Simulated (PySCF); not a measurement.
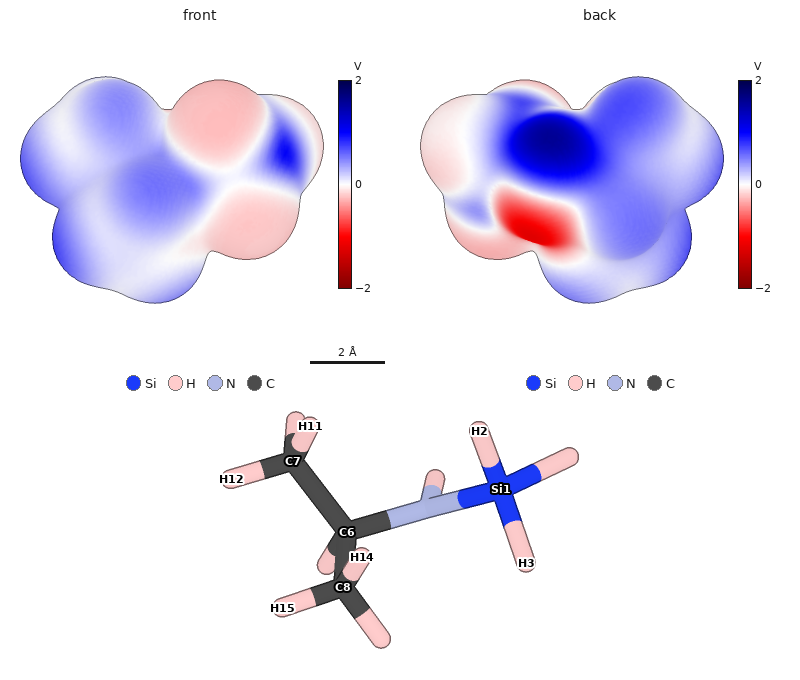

*C$_{3}$H$_{11}$NSi (SiH3(NHiPr)). The molecular electrostatic potential painted on the density surface at 0.002 e/bohr³, seen from the front and from behind; the colour scale runs from red (negative) to blue (positive). The bare structure is drawn below in the same view.*

Geometry: PBE0-D3(BJ)/def2-SVP.

Theory: PBE0/pcSseg-1, SCF density, gas phase, non-relativistic in PySCF 2.14.0.

```xyz
16

Si   -0.2198    1.9336    0.7580
H     1.0609    1.7938    1.5332
H     0.1037    2.7655   -0.4419
H    -1.2028    2.6630    1.6144
N    -0.9977    0.4438    0.3298
C    -0.4036   -0.6873   -0.3668
C     0.2580   -1.6742    0.5930
C     0.5743   -0.2042   -1.4273
H    -1.7702    0.1759    0.9298
H    -1.2180   -1.2212   -0.8923
H     1.0990   -1.1952    1.1205
H     0.6438   -2.5587    0.0614
H    -0.4590   -2.0236    1.3524
H     1.4291    0.3240   -0.9702
H     0.9829   -1.0527   -1.9951
H     0.0850    0.4837   -2.1323
```

Where is the surface potential most negative and most positive?

Answer. The most negative region (about −1.1 V) lies over N5, the most positive (about +1.5 V) over H9. N5 is a likely acceptor of a hydrogen bond.

How polar is the molecule by this calculation?

Answer. Its dipole moment is 1.33 D.

Timing: the PBE0/pcSseg-1 NMR shielding run behind this (16 atoms in its input) took 19 s of wall time on one thread of Arm Neoverse V1, with a peak memory of 0.82 GiB. The host was shared, so the time is rough.
